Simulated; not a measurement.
# ZnGe2N2: what a guessed cell relaxes into

Where does this trial cell of ZnGe2N2 go when cell and atoms are let free?

Computed with an electronic-structure code (DFT PBE, scalar-relativistic, plane waves, PAW, unless a step's input says otherwise).

### 1 The system as given

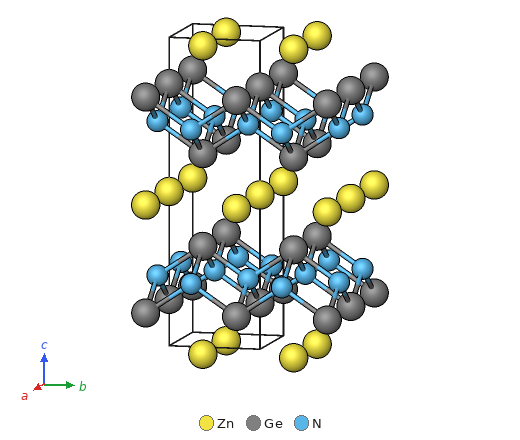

Start, viewed slightly off an axis; zinc yellow, germanium grey, nitrogen blue. 2×2×1 cells are drawn. Atoms on the faces are drawn again on the opposite ones. The cell drawn here is the conventional one.

Structure file:

```cif
data_structure
_symmetry_space_group_name_H-M 'P 1'
_symmetry_Int_Tables_number 1
_cell_length_a 6.2055
_cell_length_b 6.2055
_cell_length_c 6.2055
_cell_angle_alpha 147.865
_cell_angle_beta 147.865
_cell_angle_gamma 46.085
_cell_volume 67.38
loop_
_atom_site_label
_atom_site_type_symbol
_atom_site_fract_x
_atom_site_fract_y
_atom_site_fract_z
_atom_site_occupancy
Zn1 Zn 0.50000 0.50000 0.00000 1
Ge1 Ge 0.15000 0.15000 0.00000 1
Ge2 Ge 0.85000 0.85000 0.00000 1
N1 N 0.75000 0.25000 0.50000 1
N2 N 0.25000 0.75000 0.50000 1
```

The cell is invented: species swapped into a database cell of Pb2ClO2 (I4/mmm, No. 139), with Ge on the Pb sites, Zn on the Cl sites and N on the O sites. Its size is a rough estimate.

### 2 The guess as it stands, on a coarse mesh

input.yaml reads:

```yaml
crystal:
  lattice:
    - [-1.71750341, 1.71750341, 5.71036927]
    - [1.71750341, -1.71750341, 5.71036927]
    - [1.71750341, 1.71750341, -5.71036927]
  atoms:
    - { symbol: Zn, position: [0.5, 0.5, 0.0] }
    - { symbol: Ge, position: [0.15000001, 0.15000001, 0.0] }
    - { symbol: Ge, position: [0.84999999, 0.84999999, 0.0] }
    - { symbol: "N", position: [0.75, 0.25, 0.5] }
    - { symbol: "N", position: [0.25, 0.75, 0.5] }
basis:
  ecutwfc: 420
kpoints:
  mp_grid: { grid: [8, 8, 8] }
hamiltonian:
  xc: pbe
scf:
  occupations: { method: gaussian, width: 0.1 }
  lower_state_search: "off"
output:
  forces: true
  stress: true
  eigenvalues: true
```

Run with:

```console
$ dft run input.yaml --threads 1 --pin off --max-ram 2560MiB --backend cpu --events-out ev --progress --plain --runs-dir out
```

Log, shortened:

```text
[...]
SCF converged after 9 iterations
Free energy (F): -12672.832375 eV
[...]
E sigma→0 (E₀):  -12672.822725 eV
Entropy (-TS):   -0.019301 eV (-3.860 meV/atom)
Fermi energy:    10.102976 eV
[...]
--- Forces (eV/Å), atoms counted from 1 ---
  atom   1  Zn     0.00000000    -0.00000000     0.00000000
  atom   2  Ge    -0.00000000    -0.00000000     1.45903636
  atom   3  Ge    -0.00000000     0.00000000    -1.45903636
  atom   4  N      0.00000000    -0.00000000     0.00000000
  atom   5  N     -0.00000000     0.00000000    -0.00000000
[...]
--- Stress (GPa, compression-positive) ---
        9.206467       0.000000      -0.000000
        0.000000       9.206467       0.000000
       -0.000000      -0.000000       2.315922
  P = ⅓ Tr σ = 6.9096 GPa (69.096 kbar)
--- Band table (eV; the first three rows and the last of 59) ---
[...]
```

It took 4.5 s on 1 thread of Intel Xeon Platinum 8488C (Sapphire Rapids), shared host; peak memory 0.43 GiB.

From the probe: pressure 6.9 GPa, largest force 1.46 eV/Å, gap on this mesh none (metal). A guess like this is first relaxed loosely on the coarse mesh.

(Continued in part 2 of 4.)
